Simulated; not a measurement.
**CH8ClNOSi2: molecular dynamics**

Purpose: to follow the molecule's vibrations and see whether its bonds hold. The start is relaxed first. Runs: 102 steps of 0.25 fs under a Langevin thermostat at 700 K; 154 steps of 0.5 fs under a Nosé-Hoover thermostat at 400 K; 112 steps of 3 fs at constant energy, with velocities drawn for 1000 K. SMILES of the start: N[Si]([SiH3])(Cl)CO.

Program: an electronic-structure code. Level of theory: RKS B3LYP-D4/STO-3G. These are calculated values, not measurements.

## 1. Starting point

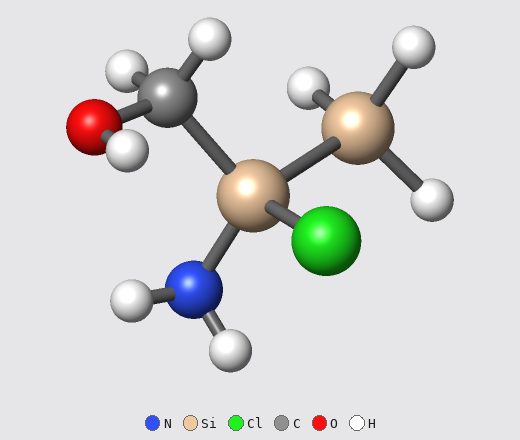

Start, viewed from a free direction; nitrogen blue, silicon light orange, chlorine green, carbon grey, oxygen red, hydrogen white.

As a file:

```xyz
14

N    -1.8897    0.1641    0.2249
Si   -0.2480    0.0018    0.3772
Si    0.4709   -2.1838    0.2080
Cl    0.2958    0.8188    2.2078
C     0.6723    1.0216   -0.9361
O     0.3347    2.4410   -0.9954
H    -2.0964    1.1866   -0.0188
H    -2.3430    0.0768    1.1112
H     1.9815   -2.2178    0.4665
H     0.2114   -2.7478   -1.1003
H    -0.1545   -3.0430    1.2730
H     1.7702    0.9714   -0.7360
H     0.4205    0.6342   -1.9246
H     0.5614    2.8468   -0.1286
```

## 2. Preparing the start

File input.yaml:

```yaml
crystal:
  periodic: [false, false, false]
  atoms:
    - { symbol: "N", position_ang: [-1.8897, 0.1641, 0.2249] }
    - { symbol: Si, position_ang: [-0.248, 0.0018, 0.3772] }
    - { symbol: Si, position_ang: [0.4709, -2.1838, 0.208] }
    - { symbol: Cl, position_ang: [0.2958, 0.8188, 2.2078] }
    - { symbol: C, position_ang: [0.6723, 1.0216, -0.9361] }
    - { symbol: O, position_ang: [0.3347, 2.441, -0.9954] }
    - { symbol: H, position_ang: [-2.0964, 1.1866, -0.0188] }
    - { symbol: H, position_ang: [-2.343, 0.0768, 1.1112] }
    - { symbol: H, position_ang: [1.9815, -2.2178, 0.4665] }
    - { symbol: H, position_ang: [0.2114, -2.7478, -1.1003] }
    - { symbol: H, position_ang: [-0.1545, -3.043, 1.273] }
    - { symbol: H, position_ang: [1.7702, 0.9714, -0.736] }
    - { symbol: H, position_ang: [0.4205, 0.6342, -1.9246] }
    - { symbol: H, position_ang: [0.5614, 2.8468, -0.1286] }
basis:
  gaussian: { orbitals: STO-3G }
hamiltonian:
  xc: b3lyp
  dispersion: d4
relax:
  f_tol: 0.02
  max_steps: 40
```

Launch:

```console
$ dft run input.yaml --threads 1 --pin off --max-ram 2048MiB --backend cpu --events-out ev --progress --plain --runs-dir out
```

The program printed, cut to the lines that bear on the results:

```text
Warning: RAYON_NUM_THREADS=1 ignored (pool sized by the plan → 1); use --threads N
[...]
Functional definition: B3LYP
[...]
689 factors; integrals over basis functions are off by at most 1.1e-5 eV
[...]
mean field -32603.28407935 eV, -1198.1485906165 hartree, gradient 3.2e-5 eV, S^2 0.000000; 0 other end points of the search recorded, 0 dependent functions left out
[...]
reference -32603.28431181 eV, -1198.1485991591 hartree; 37, 37 occupied and 13, 13 virtual orbitals, 689 factors
relax step   1: F+E_penalty+E_count = -32603.91293869 eV  Δ(F+E_penalty+E_count) = +0.000e0 eV  max|allowed force component| = 3.656e0 eV/Å  Δτ_max = 0.0000 Å  (22 SCF iters, accepted)
[...]
relax step   4: F+E_penalty+E_count = -32604.67396375 eV  Δ(F+E_penalty+E_count) = -2.594e-2 eV  max|allowed force component| = 3.558e-1 eV/Å  Δτ_max = 0.0620 Å  (24 SCF iters, accepted)
[...]
relax step   7: F+E_penalty+E_count = -32604.70067629 eV  Δ(F+E_penalty+E_count) = -5.380e-3 eV  max|allowed force component| = 2.510e-1 eV/Å  Δτ_max = 0.0561 Å  (24 SCF iters, accepted)
[...]
relax step  10: F+E_penalty+E_count = -32604.70848153 eV  Δ(F+E_penalty+E_count) = -1.565e-3 eV  max|allowed force component| = 5.189e-2 eV/Å  Δτ_max = 0.0233 Å  (25 SCF iters, accepted)
[...]
relax step  11: F+E_penalty+E_count = -32604.70855859 eV  Δ(F+E_penalty+E_count) = -7.707e-5 eV  max|allowed force component| = 3.602e-2 eV/Å  Δτ_max = 0.0199 Å  (25 SCF iters, accepted)
[...]
reference -32604.08198217 eV, -1198.1779130042 hartree; 37, 37 occupied and 13, 13 virtual orbitals, 689 factors
Total energy: -32604.70902254 eV, -1198.2009563130 hartree
Atom 0 at    -1.873011     0.129774     0.095037 Å, force    -0.017520     0.014580    -0.002841 eV/Å
Atom 1 at    -0.155015     0.006586     0.267229 Å, force     0.010249    -0.008753     0.008967 eV/Å
Atom 2 at     0.487865    -2.166131     0.364018 Å, force     0.002344     0.003396     0.000068 eV/Å
Atom 3 at     0.529848     1.001366     2.063756 Å, force    -0.003419    -0.001659    -0.003944 eV/Å
Atom 4 at     0.644551     1.147210    -1.038051 Å, force     0.002506    -0.000266    -0.001650 eV/Å
Atom 5 at     0.490994     2.576170    -0.718797 Å, force     0.001134    -0.003393    -0.005393 eV/Å
Atom 6 at    -2.252011     1.096105    -0.006131 Å, force     0.000226    -0.005143     0.000170 eV/Å
Atom 7 at    -2.461902    -0.371247     0.794103 Å, force     0.006711    -0.001575     0.001284 eV/Å
Atom 8 at     1.901885    -2.250217     0.640581 Å, force    -0.000316    -0.000714     0.000913 eV/Å
Atom 9 at     0.217922    -2.805013    -0.903073 Å, force     0.000989     0.001440     0.000921 eV/Å
Atom 10 at    -0.243417    -2.854627     1.401584 Å, force    -0.000298    -0.001194    -0.001146 eV/Å
Atom 11 at     1.715464     0.868398    -1.167975 Å, force    -0.004675     0.002451    -0.000831 eV/Å
Atom 12 at     0.153487     0.991872    -2.018374 Å, force     0.001217     0.002351    -0.000277 eV/Å
Atom 13 at     0.830439     2.600455     0.254892 Å, force     0.000854    -0.001520     0.003760 eV/Å
Dipole moment:    -0.213950    -0.497537    -0.191926 e Å
```

Wall time 53 s (1 thread of AMD EPYC 7R43 (Zen 3), shared host); peak memory 0.2 GiB.

The steps of the relaxation:

```csv
step,energy from step 1 (eV),largest force component (eV/Å)
1,0.0000,3.6557
2,-0.6785,1.4844
3,-0.7351,0.6937
4,-0.7610,0.3558
5,-0.7732,0.1653
6,-0.7824,0.3146
7,-0.7877,0.2510
8,-0.7921,0.2466
9,-0.7940,0.1726
10,-0.7955,0.0519
11,-0.7956,0.0360
12,-0.7959,0.0175
```

Step 1 is the start.

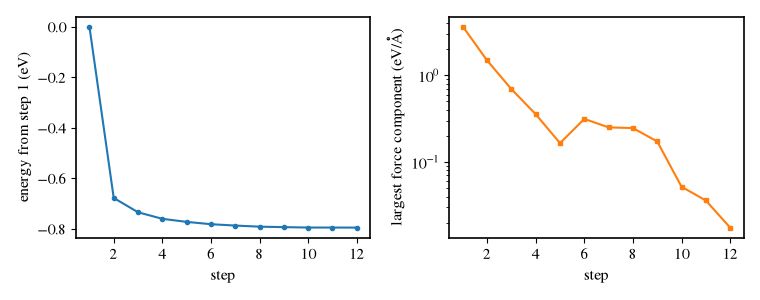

Energy and largest force along the relaxation.

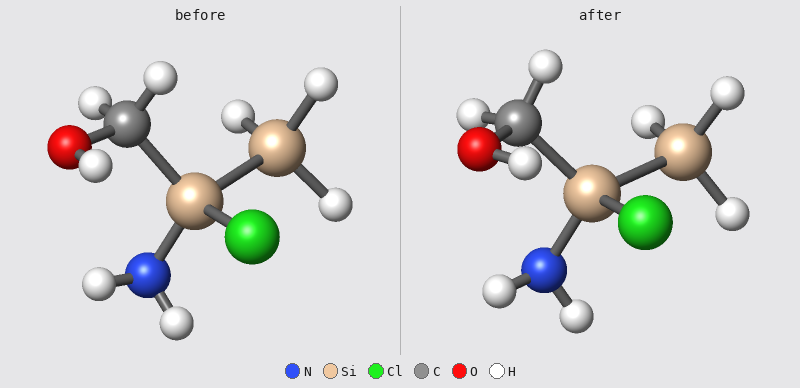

Before and after, at one scale.

After: Bond lengths: N1–Si2 1.731 Å, Si2–Si3 2.268 Å, Si2–Cl4 2.165 Å, Si2–C5 1.909 Å, C5–O6 1.472 Å, N1–H7 1.043 Å, N1–H8 1.042 Å, Si3–H9 1.443 Å, Si3–H10 1.444 Å, Si3–H11 1.444 Å, C5–H12 1.114 Å, C5–H13 1.107 Å, O6–H14 1.031 Å. Angles (14 of 22 angles, heavy atoms first): N1–Si2–Si3 110.7°, N1–Si2–Cl4 111.3°, N1–Si2–C5 107.8°, Si3–Si2–Cl4 108.4°, Si3–Si2–C5 118.9°, Cl4–Si2–C5 99.2°, Si2–C5–O6 112.8°, Si2–N1–H7 115.9°, Si2–N1–H8 117.4°, Si2–Si3–H9 110.0°, Si2–Si3–H10 109.5°, Si2–Si3–H11 110.1°, Si2–C5–H12 109.4°, Si2–C5–H13 109.6°.

## 3. Run 1

102 steps of 0.25 fs under a Langevin thermostat at 700 K, from the relaxed start.

File input.yaml:

```yaml
crystal:
  periodic: [false, false, false]
  atoms:
    - { symbol: "N", position_ang: [-1.873011, 0.129774, 0.095037] }
    - { symbol: Si, position_ang: [-0.155015, 0.006586, 0.267229] }
    - { symbol: Si, position_ang: [0.487865, -2.166131, 0.364018] }
    - { symbol: Cl, position_ang: [0.529848, 1.001366, 2.063756] }
    - { symbol: C, position_ang: [0.644551, 1.14721, -1.038051] }
    - { symbol: O, position_ang: [0.490994, 2.57617, -0.718797] }
    - { symbol: H, position_ang: [-2.252011, 1.096105, -0.006131] }
    - { symbol: H, position_ang: [-2.461902, -0.371247, 0.794103] }
    - { symbol: H, position_ang: [1.901885, -2.250217, 0.640581] }
    - { symbol: H, position_ang: [0.217922, -2.805013, -0.903073] }
    - { symbol: H, position_ang: [-0.243417, -2.854627, 1.401584] }
    - { symbol: H, position_ang: [1.715464, 0.868398, -1.167975] }
    - { symbol: H, position_ang: [0.153487, 0.991872, -2.018374] }
    - { symbol: H, position_ang: [0.830439, 2.600455, 0.254892] }
basis:
  gaussian: { orbitals: STO-3G }
hamiltonian:
  xc: b3lyp
  dispersion: d4
md:
  timestep: 0.25
  n_steps: 102
  ensemble: nvt_langevin
  temperature: 700.0
  initial_velocities: maxwell_boltzmann
  seed: 434139
  friction: 0.005
```

Launch:

```console
$ dft run input.yaml --threads 1 --pin off --max-ram 2048MiB --backend cpu --events-out ev --progress --plain --runs-dir out
```

The program printed, cut to the lines that bear on the results:

```text
Warning: RAYON_NUM_THREADS=1 ignored (pool sized by the plan → 1); use --threads N
[...]
Functional definition: B3LYP
[...]
687 factors; integrals over basis functions are off by at most 1.5e-5 eV
[...]
mean field -32604.08174222 eV, -1198.1779041863 hartree, gradient 2.3e-5 eV, S^2 0.000000; 0 other end points of the search recorded, 0 dependent functions left out
[...]
reference -32604.08197219 eV, -1198.1779126374 hartree; 37, 37 occupied and 13, 13 virtual orbitals, 687 factors
md step     0: t =     0.00 fs  T =   650.0 K  F+E_penalty+E_count = -32604.70878264 eV  E_kin = 1.176266 eV  (22 SCF iters)
[...]
md step    12: t =     3.00 fs  T =   430.6 K  F+E_penalty+E_count = -32604.36827033 eV  E_kin = 0.779273 eV  (25 SCF iters)
[...]
md step    24: t =     6.00 fs  T =   318.1 K  F+E_penalty+E_count = -32604.17064743 eV  E_kin = 0.575697 eV  (26 SCF iters)
[...]
md step    36: t =     9.00 fs  T =   329.7 K  F+E_penalty+E_count = -32604.18826379 eV  E_kin = 0.596599 eV  (20 SCF iters)
[...]
md step    48: t =    12.00 fs  T =   301.7 K  F+E_penalty+E_count = -32604.22048505 eV  E_kin = 0.545925 eV  (20 SCF iters)
md step    49: t =    12.25 fs  T =   308.5 K  F+E_penalty+E_count = -32604.22932158 eV  E_kin = 0.558292 eV  (20 SCF iters)
```

## 4. The output, continued: dynamics from the start

The log, continued, cut to the lines that bear on the results:

```text
md step    50: t =    12.50 fs  T =   322.2 K  F+E_penalty+E_count = -32604.23935550 eV  E_kin = 0.583122 eV  (20 SCF iters)
[...]
md step    63: t =    15.75 fs  T =   338.8 K  F+E_penalty+E_count = -32604.27430335 eV  E_kin = 0.613054 eV  (20 SCF iters)
[...]
md step    76: t =    19.00 fs  T =   325.3 K  F+E_penalty+E_count = -32604.27806947 eV  E_kin = 0.588703 eV  (20 SCF iters)
[...]
md step    89: t =    22.25 fs  T =   208.8 K  F+E_penalty+E_count = -32604.09638151 eV  E_kin = 0.377859 eV  (20 SCF iters)
[...]
md step   101: t =    25.25 fs  T =   194.0 K  F+E_penalty+E_count = -32604.05833861 eV  E_kin = 0.351112 eV  (20 SCF iters)
[...]
md step   102: t =    25.50 fs  T =   194.7 K  F+E_penalty+E_count = -32604.06773343 eV  E_kin = 0.352407 eV  (25 SCF iters)
Total energy: -32604.06796192 eV, -1198.1773977695 hartree
[...]
Atom 4 at     0.739031     1.149660    -0.929646 Å, force    -2.319017     1.541251    -0.638170 eV/Å
Atom 5 at     0.366939     2.627493    -0.625309 Å, force     0.943808    -2.582632    -1.795850 eV/Å
Atom 6 at    -2.382720     0.960725     0.469987 Å, force    -0.122670    -0.170073     0.069760 eV/Å
Atom 7 at    -2.405693    -0.762186     0.342077 Å, force    -0.546976     0.477149     0.253819 eV/Å
Atom 8 at     2.053932    -2.045492     0.516942 Å, force     0.000321     0.185369     0.675416 eV/Å
Atom 9 at     0.484999    -2.859435    -0.759437 Å, force    -0.603040    -0.232348    -0.180664 eV/Å
Atom 10 at    -0.039770    -2.780268     1.561809 Å, force     0.225854    -0.061898     0.002926 eV/Å
Atom 11 at     1.807865     0.915203    -0.950746 Å, force     0.625103     0.293731     0.133238 eV/Å
Atom 12 at     0.324651     0.967551    -1.935750 Å, force     0.351652     0.076469    -0.382836 eV/Å
Atom 13 at     0.367875     2.514140     0.367759 Å, force     0.112206     0.534303     1.915148 eV/Å
Dipole moment:    -0.307309    -0.747256    -0.045064 e Å
```

Wall time 6 min (1 thread of AMD EPYC 7R43 (Zen 3), shared host); peak memory 0.15 GiB.

## 5. Frames and traces

The trajectory, every 4 steps (energies from step 0):

```csv
time (fs),T (K),potential energy change (meV/atom)
0.0,650,0.0
1.0,604,6.0
2.0,506,17.5
3.0,431,24.3
4.0,411,26.7
5.0,394,31.2
6.0,318,38.4
7.0,307,41.3
8.0,332,39.0
9.0,330,37.2
10.0,309,36.8
11.0,310,36.4
12.0,302,34.9
13.0,345,32.2
14.0,380,30.4
15.0,344,30.6
16.0,334,31.0
17.0,333,29.7
18.0,321,29.1
19.0,325,30.8
20.0,308,34.0
21.0,268,38.0
22.0,217,42.7
23.0,192,46.6
24.0,190,48.4
25.0,191,47.1
25.5,195,45.8
```

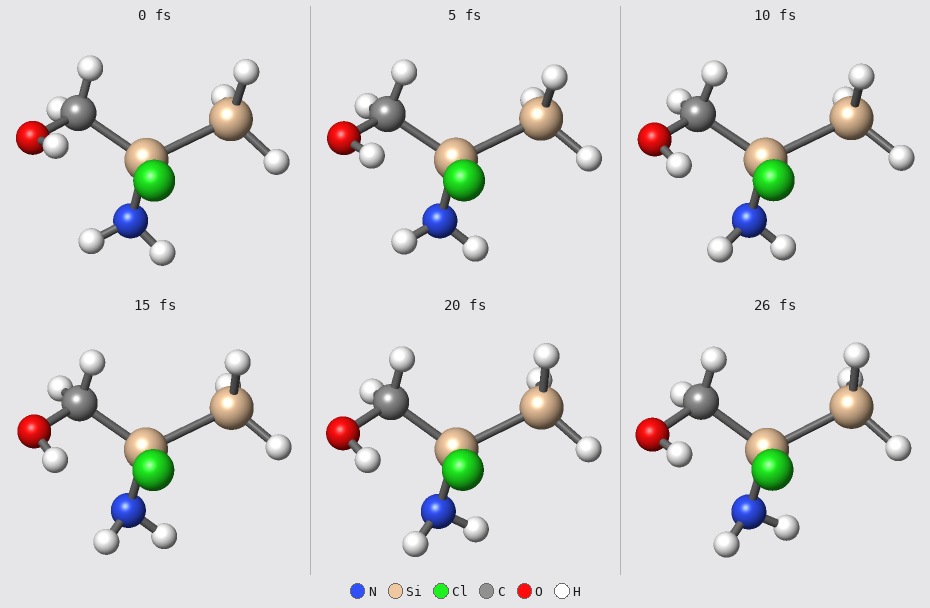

The system at six times, viewed from a chosen angle. Sticks join atoms within a bonding distance in each frame.

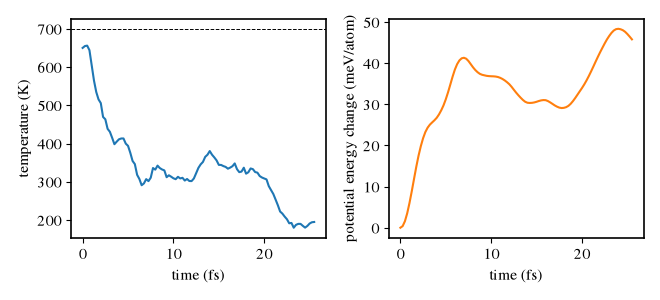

Traces against time; each panel has its own scale. The dashed line is the set temperature.

## 6. Snapshots as a file

Positions (Å) and forces (eV/Å):

```xyz
14
time_fs=3.8 T=405 dE=0.3657
N    -1.885    0.128    0.074    0.795    1.024   -0.297
Si   -0.156    0.013    0.259   -0.665   -0.804   -0.186
Si    0.505   -2.163    0.376   -0.044    0.516   -0.101
Cl    0.526    0.997    2.051    0.000    0.177    0.112
C     0.644    1.177   -1.020   -0.937   -1.548   -0.389
O     0.481    2.553   -0.716    0.014    1.518    2.504
H    -2.186    1.153    0.101   -0.394   -1.275    0.217
H    -2.442   -0.487    0.703   -0.402    0.458    0.223
H     1.892   -2.127    0.782    0.126   -0.245   -0.544
H     0.163   -2.788   -0.898    0.490   -0.005    0.335
H    -0.145   -2.866    1.438   -0.438   -0.106    0.172
H     1.681    0.878   -1.021    1.512   -0.274   -0.500
H     0.216    1.042   -2.022    0.044   -0.475   -0.362
H     0.641    2.466    0.333   -0.102    1.041   -1.185
14
time_fs=7.2 T=302 dE=0.5752
N    -1.893    0.132    0.057    0.982   -1.609    0.043
Si   -0.159    0.014    0.250   -0.878   -1.286   -0.118
Si    0.520   -2.164    0.388   -0.117    0.767    1.025
Cl    0.524    0.994    2.041   -0.094    0.210    0.151
C     0.634    1.188   -1.005    1.962   -3.115   -1.492
O     0.471    2.541   -0.700   -0.651    2.364    0.426
H    -2.183    1.087    0.243   -1.120    1.295    0.266
H    -2.460   -0.543    0.634    0.101    0.600   -0.077
H     1.896   -2.052    0.839    0.072   -0.380   -0.782
H     0.155   -2.787   -0.856    0.512   -0.316   -0.178
H    -0.098   -2.881    1.490   -0.284    0.214   -0.304
H     1.751    0.879   -0.931   -1.072    0.393   -0.669
H     0.285    1.015   -2.070    0.361   -0.113    0.858
H     0.453    2.447    0.311    0.225    0.977    0.852
14
time_fs=11.0 T=310 dE=0.5101
N    -1.894    0.126    0.034   -1.007    2.376    0.782
Si   -0.165    0.007    0.239   -0.527   -1.143    0.148
Si    0.538   -2.158    0.401    0.080    0.520    1.316
Cl    0.518    0.991    2.028   -0.167    0.135    0.210
C     0.643    1.176   -1.002    1.235   -1.488    0.724
O     0.455    2.547   -0.676   -0.896    2.199    0.630
H    -2.279    1.083    0.406    0.747   -1.381   -1.059
H    -2.488   -0.539    0.562    0.024   -0.778    0.341
H     1.939   -1.997    0.806   -0.323   -0.464   -0.717
H     0.200   -2.814   -0.829    0.431   -0.308   -0.257
H    -0.073   -2.894    1.522    0.010    0.476   -0.618
H     1.724    0.928   -0.906    0.285   -0.146   -0.419
H     0.362    0.989   -2.042   -0.314   -0.051   -0.482
H     0.309    2.528    0.357    0.422    0.052   -0.599
14
time_fs=14.5 T=364 dE=0.4251
N    -1.903    0.136    0.020   -1.014   -1.468    0.728
Si   -0.168   -0.004    0.230   -0.532   -0.761    0.279
Si    0.558   -2.148    0.421   -0.223    0.573   -0.551
Cl    0.512    0.991    2.016   -0.217    0.044    0.291
C     0.663    1.153   -0.989    0.132    0.329    0.118
O     0.434    2.565   -0.654   -0.548    0.985   -0.435
H    -2.310    0.977    0.449   -0.048    1.481   -0.084
H    -2.511   -0.595    0.517    1.096    0.089   -0.602
H     1.953   -1.990    0.695    0.408   -0.321   -0.101
H     0.271   -2.844   -0.812    0.246   -0.086    0.023
H    -0.062   -2.845    1.500   -0.262   -0.139    0.374
H     1.738    0.959   -0.923    0.858   -0.297   -0.013
H     0.409    0.974   -2.061   -0.328    0.194    0.429
H     0.239    2.601    0.368    0.432   -0.622   -0.457
14
time_fs=18.2 T=325 dE=0.4103
N    -1.919    0.134    0.014    0.000    0.223    0.450
Si   -0.174   -0.021    0.224   -0.396   -0.035    0.312
Si    0.578   -2.134    0.442    0.262    0.036   -1.212
Cl    0.510    0.989    2.002   -0.269   -0.027    0.396
C     0.688    1.130   -0.973    1.298    1.731   -0.041
O     0.409    2.592   -0.636    0.075   -0.829   -1.937
H    -2.344    0.991    0.470    0.357   -0.237   -0.439
H    -2.448   -0.664    0.436   -0.012   -0.145    0.089
H     2.006   -2.022    0.572    0.097   -0.112    0.422
H     0.389   -2.864   -0.797   -0.219    0.026    0.175
H    -0.082   -2.810    1.511   -0.040   -0.224    0.421
H     1.825    0.978   -0.957   -1.159   -0.064    0.192
H     0.404    0.954   -2.038   -0.219    0.255    0.393
H     0.238    2.612    0.365    0.227   -0.599    0.777
14
time_fs=21.8 T=222 dE=0.5816
N    -1.938    0.135    0.020    1.407   -0.894   -0.162
Si   -0.181   -0.034    0.222   -0.457    0.815    0.121
Si    0.596   -2.121    0.453    0.745   -0.793   -0.742
Cl    0.507    0.989    1.989   -0.271   -0.029    0.624
C     0.720    1.127   -0.952   -0.914    2.140    0.172
O     0.388    2.615   -0.634    0.274   -2.164    0.994
H    -2.356    0.982    0.465   -0.195   -0.162    0.120
H    -2.386   -0.745    0.378   -0.557    0.578    0.242
H     2.058   -2.048    0.509   -0.552    0.085    0.703
H     0.478   -2.860   -0.790   -0.578   -0.003    0.166
H    -0.085   -2.812    1.548    0.446    0.161   -0.286
H     1.809    0.945   -0.956    0.174    0.055    0.112
H     0.349    0.956   -1.969    0.032    0.058   -0.496
H     0.285    2.553    0.433    0.445    0.152   -1.567
14
time_fs=25.5 T=195 dE=0.6410
N    -1.946    0.123    0.025    1.323   -0.812   -0.180
Si   -0.195   -0.045    0.222   -0.109    1.308    0.021
Si    0.614   -2.113    0.458    0.398   -0.555   -0.653
Cl    0.501    0.990    1.978   -0.279   -0.002    0.759
C     0.739    1.150   -0.930   -2.319    1.541   -0.638
O     0.367    2.627   -0.625    0.944   -2.583   -1.796
H    -2.383    0.961    0.470   -0.123   -0.170    0.070
H    -2.406   -0.762    0.342   -0.547    0.477    0.254
H     2.054   -2.046    0.517    0.000    0.185    0.675
H     0.485   -2.859   -0.759   -0.603   -0.232   -0.181
H    -0.040   -2.780    1.562    0.226   -0.062    0.003
H     1.808    0.915   -0.951    0.625    0.294    0.133
H     0.325    0.968   -1.936    0.352    0.076   -0.383
H     0.368    2.514    0.368    0.112    0.534    1.915
```

On run 1: Against a set 700 K the second half averages 287 K, going from 336 to 195 K over that half; 36 meV/atom has gone into potential energy, and a thermostat that acts over some 200 fs has not made it up in 26 fs. The bonds all hold.

(Part 1 of 2 ends here.)
